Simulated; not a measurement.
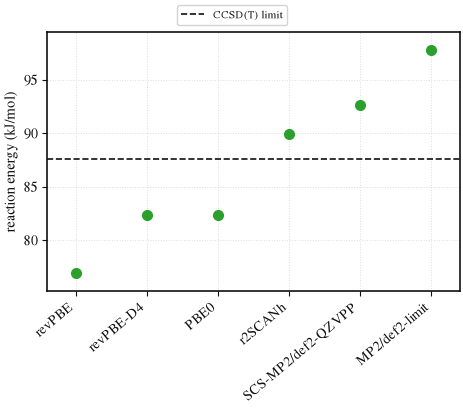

Electronic reaction energy of CH₅FOSSi (CO[SiH](F)S) + BH₃ (B) → CH₆BFOSi (B[SiH](F)OC) + H₂S (S) (SMILES in brackets) at several levels (functionals in def2-TZVPP unless a basis is named), isolated molecules at PBE0-D4 triple-zeta geometries, minima by their frequencies, no zero-point or thermal terms. The line is frozen-core CCSD(T) at the basis limit (MP2 extrapolated from triple and quadruple zeta, plus CCSD(T) less MP2 in a smaller set). No dispersion term is added to revPBE, PBE0 and r2SCANh. The distance of SCS-MP2/def2-QZVPP to the limit includes basis error.

Question: What do zero-point energy and temperature add?

Answer: Zero-point change −2.0 kJ/mol; at 298.15 K and 1 bar the CCSD(T) limit plus thermal terms gives an enthalpy of reaction of 86.0 and a free energy of 81.3 kJ/mol (harmonic PBE0-D4 modes, ideal gas).

Question: Give the values.

Answer:
| level | kJ/mol | less CCSD(T) limit |
| --- | --- | --- |
| revPBE | 76.9 | −10.7 |
| revPBE-D4 | 82.4 | −5.2 |
| PBE0 | 82.4 | −5.2 |
| r2SCANh | 89.9 | 2.3 |
| SCS-MP2/def2-QZVPP | 92.7 | 5.1 |
| MP2/def2-limit | 97.7 | 10.2 |
| CCSD(T) limit | 87.6 | 0.0 |

Known limits of this run: one conformer of each flexible molecule.
